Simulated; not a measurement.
## Electronic structure of C2H3ClGe (SMILES Cl[C]1=[CH][GeH2]1) in real space

```xyz
7

Cl   -1.2741   -2.1375    0.8733
C    -0.3774   -0.7991    0.3212
C     0.9007   -0.4936    0.2108
Ge   -0.2082    0.9490   -0.4146
H     1.8621   -0.9459    0.4159
H    -0.4382    2.1818    0.4633
H    -0.4035    1.1771   -1.9157
```

Geometry: PBE0-D4/def2-TZVP.

These are results of an electronic-structure code, RKS PBE0-D4/def2-TZVPP, not measurements.

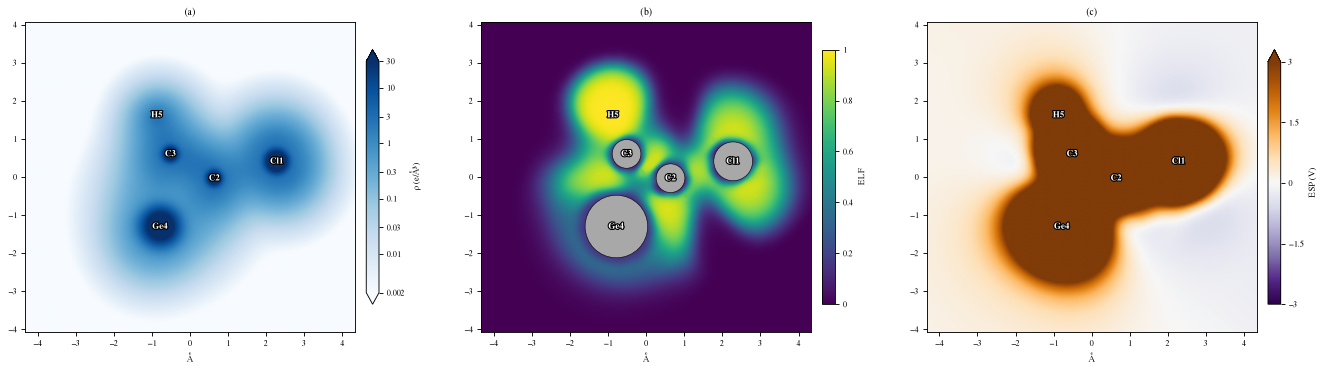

Figure 1. (a) electron density; (b) electron localisation function; (c) electrostatic potential on the plane of atoms C2, Ge4 and C3. Grey discs cover the atomic cores in the ELF map.

### What do the fields say about this system?

- The section cuts through Cl, C, Ge and H sites.
- C–C (1.32 Å): ρ at the midpoint is about 2.4 e/Å³; the ELF peaks at about 0.90 between the atoms (a multiple bond).
- C–Cl (1.70 Å): the density is about 1.5 e/Å³ at the midpoint; the ELF peaks at about 0.85 between the atoms: localised, covalent bonding.
- C–Ge (1.90 Å): the density is about 0.82 e/Å³ at the midpoint; the ELF peaks at about 0.75 in the valence shell of C, 0.7 Å from its nucleus, and is about 0.40 at the midpoint.
- C–H (1.08 Å): the density is about 2 e/Å³ at the midpoint; the ELF climbs to about 1 towards the hydrogen, as it does in any bond to H; a covalent bond by its length.
- The ELF also peaks beside Cl1, away from the bonds: lone-pair regions.
- In this plane, outside the dense part of the molecule, the potential is most negative (−0.5 V) near Cl1.

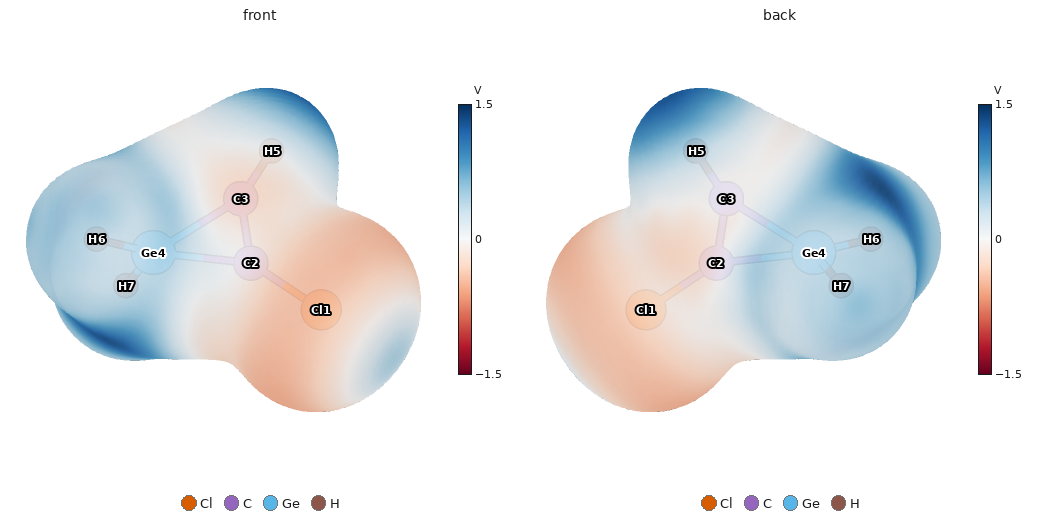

Figure 2. The electrostatic potential painted on the density surface at 0.002 e/bohr³, seen from the front and from behind; red is negative and blue positive.

### Where is the surface potential most negative and most positive?

The most negative region (about −0.5 V) lies over Cl1, the most positive (about +1.3 V) over Ge4. Cl1 shows a σ-hole: about +0.5 V at the tip opposite its bond, against about −0.5 V on its flanks.

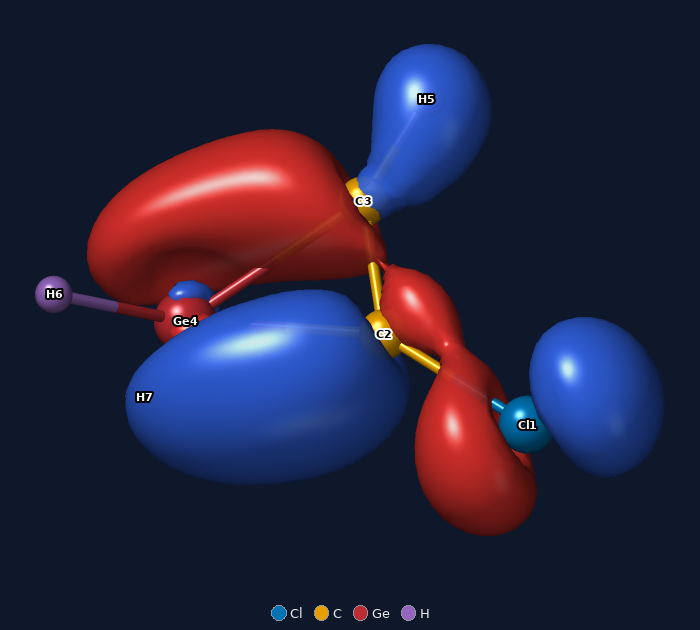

Figure 3. The HOMO at ±0.15 Å⁻³ᐟ² (blue and red are the two phases), seen at a tilt.

### What is the character of this orbital?

Its weight (Hirshfeld) is mainly on Ge4 (about 35 %), C2 (about 20 %), Cl1 (about 20 %) and C3 (about 15 %). Its energy is −7.40 eV.

Run time: the PBE0-D4/def2-TZVPP single point behind this (7 atoms in its input) took 4 s on 2 threads of Arm Neoverse V1. Command: `dft run in.yaml --threads 2 --pin off --events-out ev --progress --plain --max-ram 4352MiB`. The host was shared, and the program was a development build.
